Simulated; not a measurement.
## SiH4BrF: nudged elastic band

- system: SiH4BrF
- method: RHF/def2-SVP

One setting was made poor on purpose. It belongs to a series of runs on one base structure; here: band between the two ends. Figures and captions count atoms from 1; the log counts them from 0 in places.

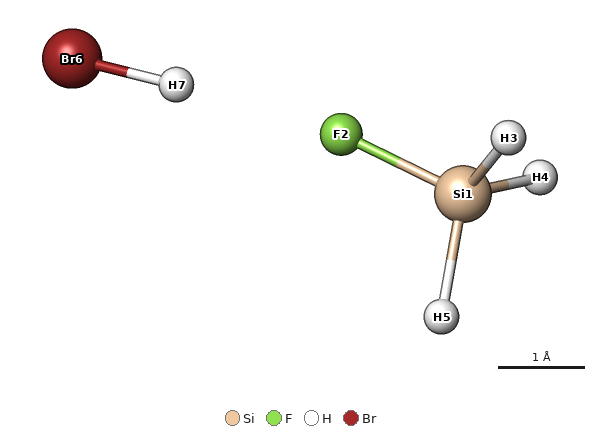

Fig. 1: The starting structure (ball-and-stick view, seen at a tilt; atoms are numbered from 1 in the order of the input). Bond lengths as drawn: Br–H 1.41 Å, F–Si 1.62 Å and H–Si 1.47 Å.

### Results in brief

- outcome: converged
- highest image above the start: 1.994 eV
- highest image above the end: 1.547 eV
- hardware: 1 thread of Arm Neoverse V1, 24 GiB of memory available, shared host
- wall time: 75 s
- peak memory: 0.18 GiB

### Notes

A deliberately poor setting: loose force. Whether the highest image is a saddle point, and of what order, was not checked.

### Input file
```yaml
crystal:
  periodic: [false, false, false]
  atoms:
    - { symbol: Si, position_ang: [0.483293, 0.0, -0.404383] }
    - { symbol: F, position_ang: [-0.549199, 0.0, 0.845681] }
    - { symbol: H, position_ang: [1.850762, 0.0, 0.141168] }
    - { symbol: H, position_ang: [0.228306, 1.214397, -1.196961] }
    - { symbol: H, position_ang: [0.228306, -1.214397, -1.196961] }
    - { symbol: Br, position_ang: [-3.53434, 0.0, 2.885755] }
    - { symbol: H, position_ang: [-2.338131, 0.0, 2.139] }
basis:
  gaussian: { orbitals: def2-SVP }
hamiltonian:
  xc: hf
neb:
  order_check: false
  images: 5
  f_tol: 0.5
  max_iterations: 60
  final_atoms:
    - { symbol: Si, position_ang: [-0.22209482, 0.0, -0.62491384] }
    - { symbol: F, position_ang: [-0.46015218, 0.0, 3.25075095] }
    - { symbol: H, position_ang: [0.73384743, 0.0, 0.49150832] }
    - { symbol: H, position_ang: [-0.09379387, 1.212437, -1.44996616] }
    - { symbol: H, position_ang: [-0.09379387, -1.212437, -1.44996616] }
    - { symbol: Br, position_ang: [-2.296466, 0.0, 0.26536273] }
    - { symbol: H, position_ang: [-1.19854968, 0.0, 2.73052315] }
  initial_path:
    images:
      - { positions_ang: [[0.483293, 0.0, -0.404383], [-0.549199, 0.0, 0.845681], [1.850762, 0.0, 0.141168], [0.228306, 1.214397, -1.196961], [0.228306, -1.214397, -1.196961], [-3.53434, 0.0, 2.885755], [-2.338131, 0.0, 2.139]] }
      - { positions_ang: [[0.33537769, 0.0, -0.25325273], [-0.41168201, 0.0, 1.22411734], [1.71877956, 0.0, -0.00926759], [-0.04818033, 1.20673133, -0.96385441], [-0.04818033, -1.20673133, -0.96385441], [-3.19014776, 0.0, 2.13838933], [-1.98696983, 0.0, 2.04102147]] }
      - { positions_ang: [[0.18746238, 0.0, -0.10212246], [-0.27416501, 0.0, 1.60255368], [1.58679713, 0.0, -0.15970318], [-0.32466666, 1.19906567, -0.73074782], [-0.32466666, -1.19906567, -0.73074782], [-2.84595553, 0.0, 1.39102366], [-1.63580866, 0.0, 1.94304294]] }
      - { positions_ang: [[0.03954708, 0.0, 0.0490078], [-0.13664802, 0.0, 1.98099002], [1.45481469, 0.0, -0.31013877], [-0.60115298, 1.1914, -0.49764123], [-0.60115298, -1.1914, -0.49764123], [-2.50176329, 0.0, 0.64365799], [-1.28464749, 0.0, 1.84506441]] }
      - { positions_ang: [[-0.04766689, 0.0, -0.17563274], [-0.24448274, 0.0, 2.40424367], [1.21449227, 0.0, -0.04292307], [-0.43203328, 1.19841233, -0.81508287], [-0.43203328, -1.19841233, -0.81508287], [-2.43333086, 0.0, 0.51755957], [-1.25594822, 0.0, 2.14021732]] }
      - { positions_ang: [[-0.13488085, 0.0, -0.40027329], [-0.35231746, 0.0, 2.82749731], [0.97416985, 0.0, 0.22429263], [-0.26291358, 1.20542467, -1.13252452], [-0.26291358, -1.20542467, -1.13252452], [-2.36489843, 0.0, 0.39146115], [-1.22724895, 0.0, 2.43537024]] }
      - { positions_ang: [[-0.22209482, 0.0, -0.62491384], [-0.46015218, 0.0, 3.25075095], [0.73384743, 0.0, 0.49150832], [-0.09379387, 1.212437, -1.44996616], [-0.09379387, -1.212437, -1.44996616], [-2.296466, 0.0, 0.26536273], [-1.19854968, 0.0, 2.73052315]] }
```

Launched with:
```bash
dft run input.yaml --threads 1 --pin off --max-ram 2048MiB --backend cpu --events-out ev --progress --plain --runs-dir out
```

### Output
```
Engine: dft, aarch64-unknown-linux-gnu
Functional definition: HF
  exchange = exact_x
  correlation = 0
853 factors; integrals over basis functions are off by at most 4.6e-4 eV
mean field evaluation 1: about -80617.1401 eV, gradient 2.5e1 eV
mean field evaluation 2: about -80617.1517 eV, gradient 2.5e1 eV
mean field evaluation 4: about -80618.6440 eV, gradient 2.2e0 eV
mean field evaluation 8: about -80618.6638 eV, gradient 7.2e-5 eV
mean field -80618.66382068 eV, -2962.6812501169 hartree, gradient 2.0e-5 eV, S^2 0.000000; 0 other end points of the search recorded, 0 dependent functions left out
the calculation of the forces begins
reference -80618.66382068 eV, -2962.6812501169 hartree; 31, 31 occupied and 53, 53 virtual orbitals, 853 factors
856 factors; integrals over basis functions are off by at most 1.3e-3 eV
mean field evaluation 16: about -80618.1981 eV, gradient 1.9e0 eV
mean field -80618.21608742 eV, -2962.6647962233 hartree, gradient 2.9e-5 eV, S^2 0.000000; 0 other end points of the search recorded, 0 dependent functions left out
[... from here on the field's lines of each further geometry are left out, up to the last ...]
NEB iter   1: max|band force component| = 9.986e0 eV/Å  barrier→ = 3.2341 eV  barrier← = 2.7863 eV  Δτ_max = 0.1974 Å  (235 SCF iters)
NEB iter   2: max|band force component| = 2.287e0 eV/Å  barrier→ = 2.3215 eV  barrier← = 1.8737 eV  Δτ_max = 0.2000 Å  (157 SCF iters)
NEB iter   3: max|band force component| = 1.611e0 eV/Å  barrier→ = 2.0018 eV  barrier← = 1.5541 eV  Δτ_max = 0.1829 Å  (160 SCF iters)
NEB iter   4: max|band force component| = 2.004e0 eV/Å  barrier→ = 2.0365 eV  barrier← = 1.5887 eV  Δτ_max = 0.0913 Å  (160 SCF iters)
NEB iter   5: max|band force component| = 1.984e0 eV/Å  barrier→ = 2.0013 eV  barrier← = 1.5535 eV  Δτ_max = 0.0910 Å  (158 SCF iters)
NEB iter   6: max|band force component| = 1.107e0 eV/Å  barrier→ = 1.9757 eV  barrier← = 1.5279 eV  Δτ_max = 0.1154 Å  (150 SCF iters)
NEB iter   7: max|band force component| = 5.698e-1 eV/Å  barrier→ = 1.9733 eV  barrier← = 1.5256 eV  Δτ_max = 0.0885 Å  (140 SCF iters)
NEB iter   8: max|band force component| = 1.141e0 eV/Å  barrier→ = 1.9990 eV  barrier← = 1.5513 eV  Δτ_max = 0.0445 Å  (157 SCF iters)
the calculation of the forces begins
reference -80617.83810493 eV, -2962.6509056228 hartree; 31, 31 occupied and 53, 53 virtual orbitals, 857 factors
855 factors; integrals over basis functions are off by at most 1.4e-3 eV
mean field evaluation 448: about -80615.3177 eV, gradient 2.2e1 eV
mean field -80616.66938350 eV, -2962.6079559025 hartree, gradient 1.6e-5 eV, S^2 0.000000; 1 other end points of the search recorded, 0 dependent functions left out
the calculation of the forces begins
reference -80616.66938350 eV, -2962.6079559025 hartree; 31, 31 occupied and 53, 53 virtual orbitals, 855 factors
NEB iter   9: max|band force component| = 3.035e-1 eV/Å  barrier→ = 1.9944 eV  barrier← = 1.5467 eV  CI = image 4  Δτ_max = 0.0000 Å  (309 SCF iters)
```

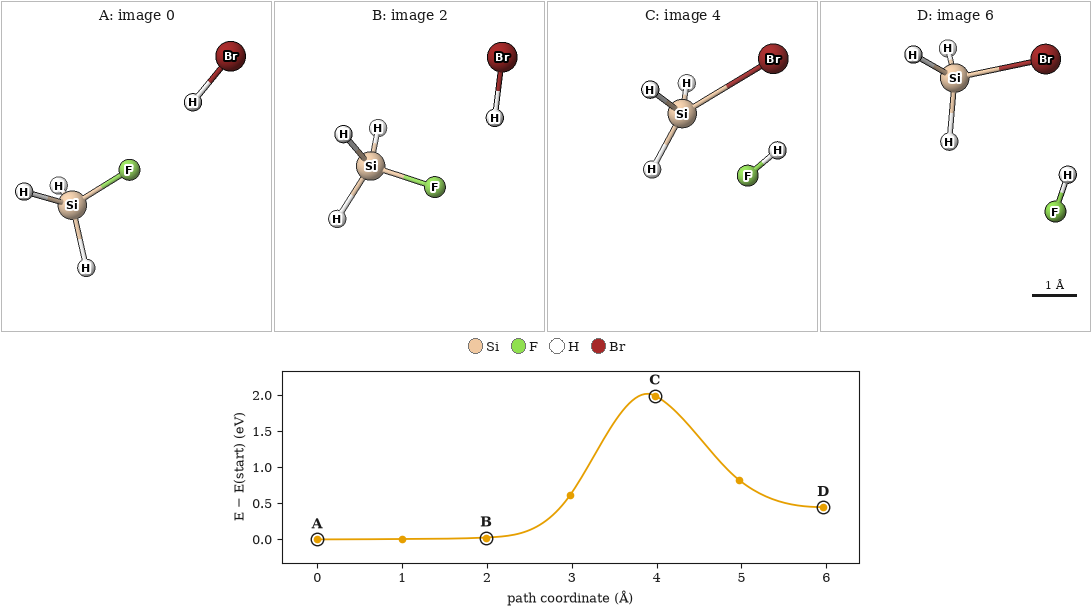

Fig. 2: Images of the last band (counted from 0; ball-and-stick, seen at an oblique angle) above the energy along the path; the line is a cubic interpolation that uses the forces. The highest image is number 4, 1.994 eV above the start and 1.547 eV above the end (the climbing image); the end lies 0.448 eV above the start. The path is 5.96 Å long. The band converged in 9 iterations.

```
Total energy: -80616.66938350 eV, -2962.6079559025 hartree
Atom 0 at    -0.163109     0.000000    -0.128600 Å, force    -0.095191    -0.000000    -0.152157 eV/Å
Atom 1 at    -0.212424     0.000000     1.982695 Å, force     0.049414     0.000000     0.342552 eV/Å
Atom 2 at     1.286062     0.000000     0.212646 Å, force    -0.274343     0.000000     0.144122 eV/Å
Atom 3 at    -0.392121     1.283409    -0.790767 Å, force     0.005518     0.009753    -0.190947 eV/Å
Atom 4 at    -0.392121    -1.283409    -0.790767 Å, force     0.005518    -0.009753    -0.190947 eV/Å
Atom 5 at    -2.617860    -0.000000     0.615060 Å, force     0.159995    -0.000000    -0.151128 eV/Å
Atom 6 at    -1.139430    -0.000000     2.113033 Å, force     0.149090     0.000000     0.198506 eV/Å
Dipole moment:     0.481691     0.000000     0.020151 e Å
this run last wrote the band of iteration 9 to [file]
```

### The last band as extended XYZ (Å, eV, eV/Å)
```
7
Properties=species:S:1:pos:R:3:forces:R:3 image=0 energy=-80618.66382
Si    0.4833    0.0000   -0.4044   -0.0024   0.0000  -0.0017
F    -0.5492    0.0000    0.8457    0.0017   0.0000   0.0001
H     1.8508    0.0000    0.1412   -0.0018   0.0000   0.0020
H     0.2283    1.2144   -1.1970    0.0015  -0.0003  -0.0008
H     0.2283   -1.2144   -1.1970    0.0015   0.0003  -0.0008
Br   -3.5343    0.0000    2.8858    0.0015   0.0000   0.0006
H    -2.3381    0.0000    2.1390   -0.0019   0.0000   0.0006
7
Properties=species:S:1:pos:R:3:forces:R:3 image=1 energy=-80618.65809
Si    0.4461    0.0000   -0.2918    0.0035   0.0000   0.0017
F    -0.1711    0.0000    1.2079   -0.0024   0.0000  -0.0046
H     1.9133    0.0000   -0.1725    0.0010   0.0000  -0.0004
H    -0.0314    1.2148   -0.9731    0.0026   0.0004  -0.0024
H    -0.0314   -1.2148   -0.9731    0.0026  -0.0004  -0.0024
Br   -3.5770    0.0000    2.3017   -0.0029   0.0000   0.0059
H    -2.1795    0.0000    2.1141   -0.0044   0.0000   0.0022
7
Properties=species:S:1:pos:R:3:forces:R:3 image=2 energy=-80618.63750
Si    0.3557    0.0000   -0.1420    0.0239   0.0000   0.0310
F     0.0742    0.0000    1.4569    0.0139   0.0000  -0.0438
H     1.8167    0.0000   -0.3249    0.0012   0.0000  -0.0280
H    -0.2536    1.2157   -0.7067    0.0192  -0.0063   0.0005
H    -0.2536   -1.2157   -0.7067    0.0192   0.0063   0.0005
Br   -3.3528    0.0000    1.5904   -0.0119   0.0000   0.0299
H    -2.0176    0.0000    2.0463   -0.0656   0.0000   0.0100
7
Properties=species:S:1:pos:R:3:forces:R:3 image=3 energy=-80618.04255
Si    0.1192    0.0000   -0.0319    0.5587   0.0000   0.2440
F     0.0028    0.0000    1.6274    0.3562   0.0000  -0.7526
H     1.5652    0.0000   -0.0947    0.6246   0.0000  -0.4728
H    -0.4351    1.2234   -0.6549    0.0499  -0.1768   0.3124
H    -0.4351   -1.2234   -0.6549    0.0499   0.1768   0.3124
Br   -2.8030    0.0000    1.0860   -0.6519   0.0000   0.5274
H    -1.6449    0.0000    1.9363   -0.9873   0.0000  -0.1708
7
Properties=species:S:1:pos:R:3:forces:R:3 image=4 energy=-80616.66938
Si   -0.1631    0.0000   -0.1286   -0.0952   0.0000  -0.1522
F    -0.2124    0.0000    1.9827    0.0494   0.0000   0.3426
H     1.2861    0.0000    0.2126   -0.2743   0.0000   0.1441
H    -0.3921    1.2834   -0.7908    0.0055   0.0098  -0.1909
H    -0.3921   -1.2834   -0.7908    0.0055  -0.0098  -0.1909
Br   -2.6179    0.0000    0.6151    0.1600   0.0000  -0.1511
H    -1.1394    0.0000    2.1130    0.1491   0.0000   0.1985
7
Properties=species:S:1:pos:R:3:forces:R:3 image=5 energy=-80617.83811
Si   -0.2456    0.0000   -0.3766   -0.1123   0.0000  -0.2708
F    -0.2775    0.0000    2.5707    0.0326   0.0000   0.5630
H     0.9325    0.0000    0.5030   -0.3595   0.0000   0.1792
H    -0.2404    1.2537   -1.1345    0.0735  -0.0286  -0.3487
H    -0.2404   -1.2537   -1.1345    0.0735   0.0286  -0.3487
Br   -2.4010    0.0000    0.4283    0.2160   0.0000  -0.0539
H    -1.1586    0.0000    2.3568    0.0761   0.0000   0.2799
7
Properties=species:S:1:pos:R:3:forces:R:3 image=6 energy=-80618.21609
Si   -0.2221    0.0000   -0.6249   -0.0088   0.0000   0.0012
F    -0.4602    0.0000    3.2508   -0.0030   0.0000   0.0022
H     0.7338    0.0000    0.4915    0.0018   0.0000  -0.0036
H    -0.0938    1.2124   -1.4500   -0.0001   0.0027   0.0033
H    -0.0938   -1.2124   -1.4500   -0.0001  -0.0027   0.0033
Br   -2.2965    0.0000    0.2654    0.0062   0.0000  -0.0061
H    -1.1986    0.0000    2.7305    0.0040   0.0000  -0.0003
```
